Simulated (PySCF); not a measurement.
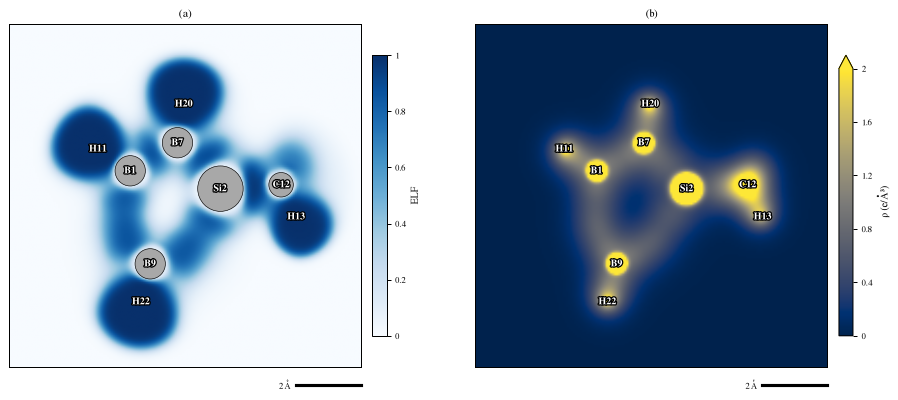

Figure. CH12B9Si (charge −1). (a) ELF; (b) electron density on the plane of atoms Si2, B7 and H20. Grey discs cover the atomic cores in the ELF map.

Geometry: PBE0-D3(BJ)/def2-SVP.

Theory: PySCF 2.14.0, PBE0/pcSseg-1, SCF density, gas phase, non-relativistic.

```xyz
23

B     0.2855    0.2188   -1.8350
Si   -0.1972    0.8328    0.8856
B     1.3996    0.5312   -0.4307
B     1.1689   -1.1494   -1.0460
B    -0.6417   -1.2549   -1.3433
B     0.9052   -0.8861    0.7297
B     0.0468    1.5934   -0.8773
B    -0.9887   -0.9961    0.4199
B     0.1429   -2.1508   -0.1193
B    -1.2453    0.3760   -0.8666
H     0.4666    0.4278   -3.0124
C    -0.5274    1.6916    2.5147
H    -0.4488    0.9814    3.3495
H    -1.5413    2.1189    2.5044
H     0.1929    2.5087    2.6659
H     2.5251    0.9672   -0.3590
H     2.1164   -1.6382   -1.6186
H    -1.2969   -1.8383   -2.1771
H     1.5656   -1.1170    1.7202
H     0.0326    2.7557   -1.1985
H    -1.9004   -1.3215    1.1501
H     0.1753   -3.3383    0.0854
H    -2.3784    0.6765   -1.1633
```

> What do the fields say about this system?

The plane passes through B, Si, H and C nuclei.
B–B (1.69 Å): ρ at the midpoint is about 0.88 e/Å³; the ELF peaks at about 0.85 between the atoms (localised, covalent bonding).
C–Si (1.87 Å): ρ is about 0.93 e/Å³ halfway; the ELF peaks at about 0.95 between the atoms: a shared electron pair.
Si–B (1.94 Å): the density is about 0.73 e/Å³ at the midpoint; the ELF peaks at about 0.80 between the atoms (a covalent bond).
C–H (1.10 Å): ρ at the midpoint is about 1.9 e/Å³; the ELF climbs to about 1 towards the hydrogen, as it does in any bond to H: a covalent bond by its length.

Cost: the PBE0/pcSseg-1 NMR shielding run behind this (23 atoms in its input) took 1.7 min of wall time on one thread of Intel Xeon Platinum 8488C, with a peak memory of 1.3 GiB. The host was shared with other jobs, which can slow a run.
